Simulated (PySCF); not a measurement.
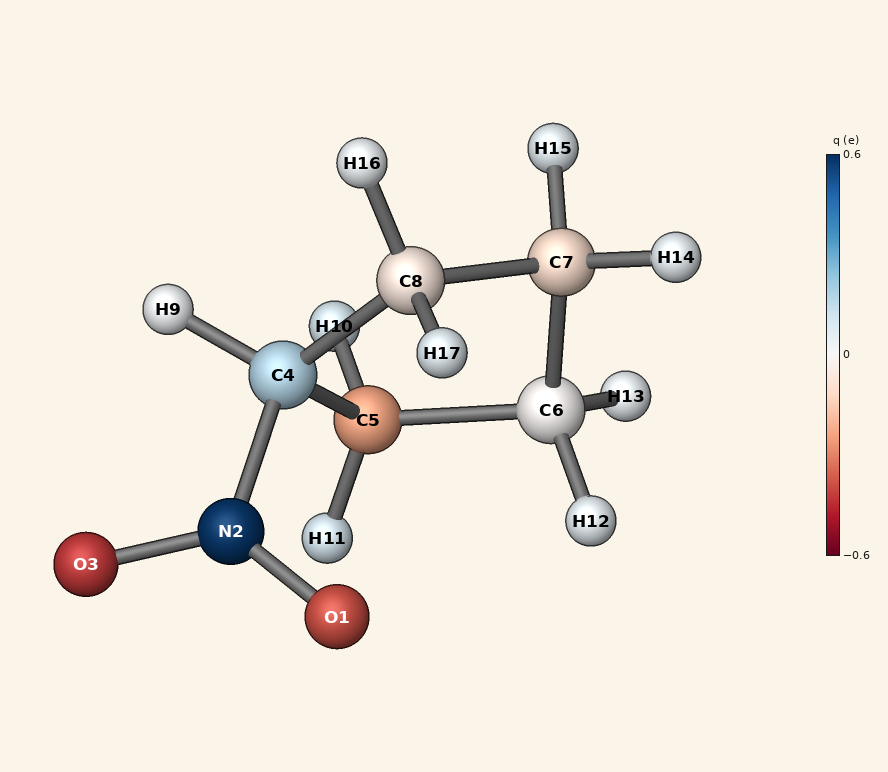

Atoms are coloured by their ESP-fitted charges. The computed structure is the end point of a PBE0-D3(BJ)/def2-TZVP optimisation. No frequency run is at hand to confirm it as a minimum. Level of theory: PBE0/pcSseg-2, gas phase (PySCF 2.14.0).

Which atom carries the highest charge (most positive or least negative)?

N2 (0.58 e).

And the lowest?

O3 (−0.42 e).

Give the ESP-fitted charges atom by atom.

```
atom  value (e)
  O1      −0.38
  N2       0.58
  O3      −0.42
  C4       0.17
  C5      −0.24
  C6      −0.01
  C7      −0.10
  C8      −0.06
  H9       0.02
 H10       0.09
 H11       0.10
 H12       0.05
 H13       0.03
 H14       0.04
 H15       0.05
 H16       0.03
 H17       0.06
```

Run time: the PBE0/pcSseg-2 NMR shielding run behind this (17 atoms in its input) took 3.9 min on 2 threads of Intel Xeon at 2.5 GHz, with a peak memory of 2.8 GiB. The host was shared, so the time is rough.
